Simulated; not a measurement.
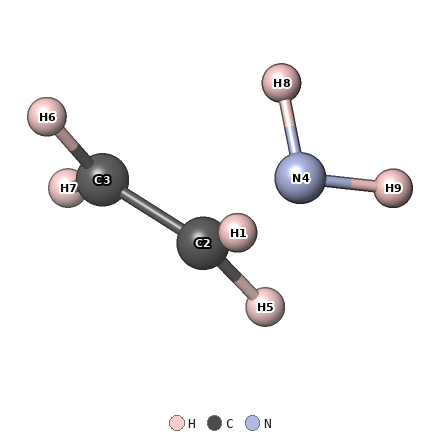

The system is the reacting system C₂H₆N (fragments C₂H₆N where the first distance is long, H₃N + C₂H₃ where the second is long), spin multiplicity 2; the picture shows the reference structure. Coordinates scanned: (1) distance H1–N4 (bond that forms); (2) distance H1–C2 (bond that breaks). Relaxed at each point: all other coordinates. Grid: 13 × 13 points. Points are written as (first, second). Energies: kJ/mol, counted from the lowest grid point. Energies and slopes of some neighbouring points disagree (a jump in structure or state, or too coarse a mesh). All numbers below come from an electronic-structure code, UKS SPW92 (LDA)/def2-SVP.

Its coordinates:

```xyz
9

H    -0.7627   -0.4554    0.0030
C     0.1128    0.3015   -0.7722
C     0.6391    1.3953   -0.2446
N    -1.0427   -1.4285    0.8809
H     0.2745   -0.0979   -1.7912
H     0.4301    1.7074    0.7972
H     1.3051    2.0633   -0.8296
H    -0.3045   -1.2407    1.5909
H    -0.6517   -2.2448    0.3656
```

Range: distance H1–N4 (bond that forms) from 0.918 to 2.118 Å; distance H1–C2 (bond that breaks) from 0.963 to 2.163 Å.

Question: Predict the map.

Answer: The lowest grid point is at (2.118 Å, 1.091 Å). It lies on the edge of the grid, but the force there points inwards, so the minimum lies inside the range. Some other grid points that lie below all their computed neighbours, which need not make them true minima: (1.046 Å, 1.801 Å) (143 kJ/mol higher); (1.530 Å, 1.175 Å) (153 kJ/mol higher). The highest grid point, (0.918 Å, 0.963 Å), lies 554 kJ/mol above the lowest.

```csv
"second ↓, first →",0.918,0.972,1.046,1.130,1.222,1.320,1.423,1.530,1.641,1.756,1.873,1.994,2.118
2.163,179,153,144,158,188,229,274,321,365,405,440,469,492
2.039,180,154,144,155,183,222,265,308,349,386,417,443,463
1.918,183,155,143,152,178,213,252,292,329,361,389,412,429
1.801,187,157,143,149,171,202,237,272,305,333,357,376,391
1.686,193,162,144,146,163,189,219,249,277,301,321,337,349
1.575,203,170,147,144,156,176,200,224,247,266,282,295,305
1.468,220,182,155,146,150,164,181,199,216,231,244,254,262
1.365,245,202,168,152,149,154,164,176,188,199,208,215,221
1.267,282,232,190,165,153,151,154,159,166,172,178,183,187
1.175,333,276,225,190,169,158,153,153,154,157,160,163,4
1.091,399,336,275,230,199,180,168,162,159,158,159,160,0
1.017,479,411,341,286,246,219,201,189,183,179,177,16,19
0.963,554,483,407,345,298,265,242,227,217,211,51,44,52
```

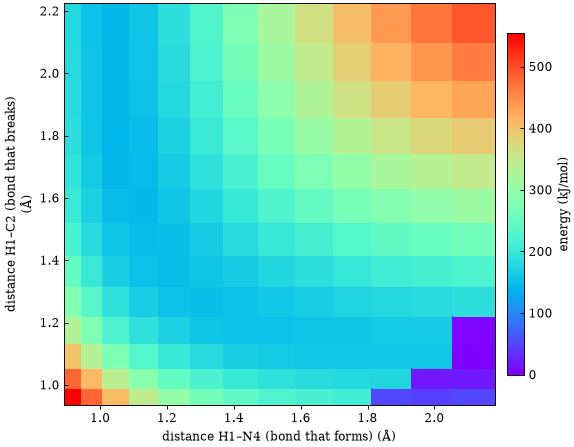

The picture shows one coloured cell a grid point.

The whole map (169 points run) took 22 min on 1 thread of Intel(R) Xeon(R) Platinum 8488C (Sapphire Rapids) (shared host).
